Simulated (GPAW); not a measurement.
# Carbon nanotube (5, 5); one C replaced by Al: one junction, three ways to compute it

The conductance of a carbon nanotube (5, 5); one C replaced by Al at zero bias, for electrons of each energy, on one geometry (GPAW), by PBE and SZP basis; PBE and SZ basis; revPBE and SZP basis. SZ, SZP and DZP are atomic-orbital bases of growing size. The atoms stand where they were built, without relaxation. Both spins are treated alike.

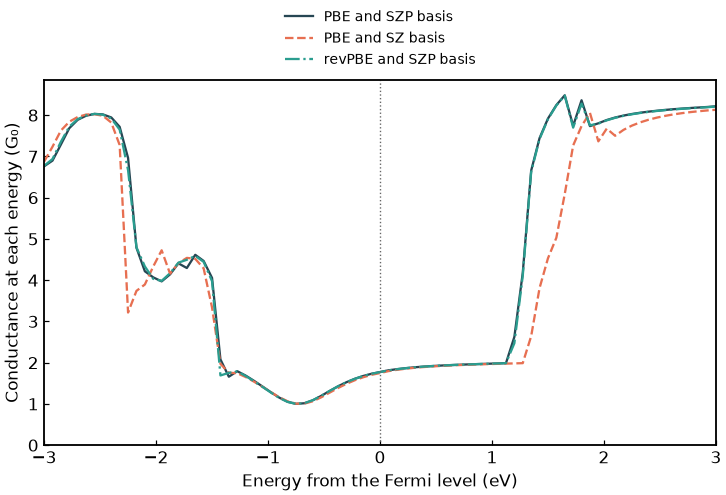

| run | conductance at the Fermi level (G₀ = 2e²/h) |
| --- | --- |
| PBE and SZP basis | 1.77 |
| PBE and SZ basis | 1.75 |
| revPBE and SZP basis | 1.77 |

At the Fermi level the conductances lie within 2 % of each other. The largest difference from the first one anywhere in the window is 4.0 G₀.

Measured cost of this study's runs, whether or not they are used above (GPAW, transmission, AlC239, 240 atoms, k-mesh 1×1×3, transverse mesh 1×1), all on 1 thread of Arm Neoverse V1, shared host:

| level | basis | wall time |
| --- | --- | --- |
| PBE, LCAO | szp(dzp) | 83 min |
| PBE, LCAO | sz(dzp) | 11 min |
| revPBE, LCAO | szp(dzp) | 83 min |
